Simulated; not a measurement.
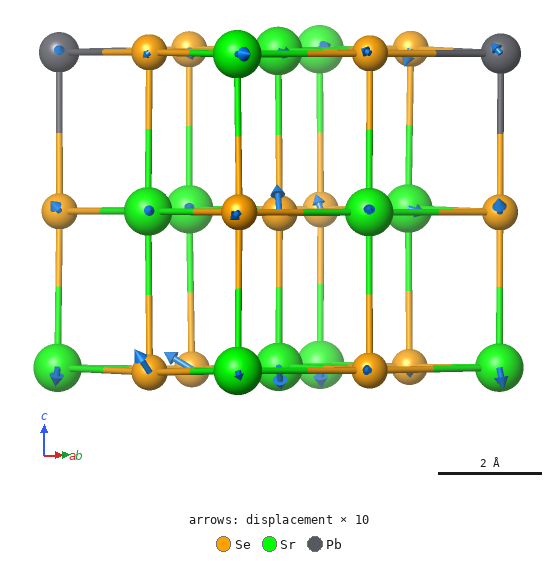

A relaxation of a crystal of Se$_{32}$Sr$_{26}$Pb$_{6}$ (a generated structure, set up in P1). The starting structure is drawn; blue arrows show the displacements, 10 times their true length.

The picture is a ball-and-stick view of the atoms within 5.8 Å of the atom that moves most (axes of the cell of the calculation), seen from a free direction.

The calculation used DFT, PBEsol, PAW, plane waves. (plane-wave cutoff 420 eV; k-point mesh 1 × 1 × 1; mesh shifted by (0.25, 0.25, 0.25); no spin polarisation; cell relaxed at fixed shape; force threshold 0.03 eV/Å; at most 80 steps)

### What did the optimiser do to the structure, and how much energy did it gain?

Over 3 geometry steps the energy falls by 0.190 eV per cell of the calculation. The largest force component goes from 0.36 to 0.0094 eV/Å. The pressure goes from 0.18 to −0.01 GPa. The largest moves relative to the cell, 0.067 Å, are those of Se atoms. Largest moves by element: Se 0.067 Å, Sr 0.061 Å, Pb 0.045 Å. Cell: a = b = c 12.354 → 12.368 Å (+0.1 %). Volume +0.3 %. Near-neighbour distances that change, for instance: Se–Sr 2.996 → 3.099 Å, Se–Sr 3.031 → 3.098 Å, Se–Sr 3.159 → 3.098 Å, Se–Sr 3.050 → 3.111 Å. Bond angles that change, for instance: Sr–Se–Sr 177.0° → 179.9°. The space group stays P1 (No. 1). The run took 9.9 s on 1 × NVIDIA GB300 Max-Q with 8 threads of Arm Neoverse-V2, peak memory 2.4 GiB.
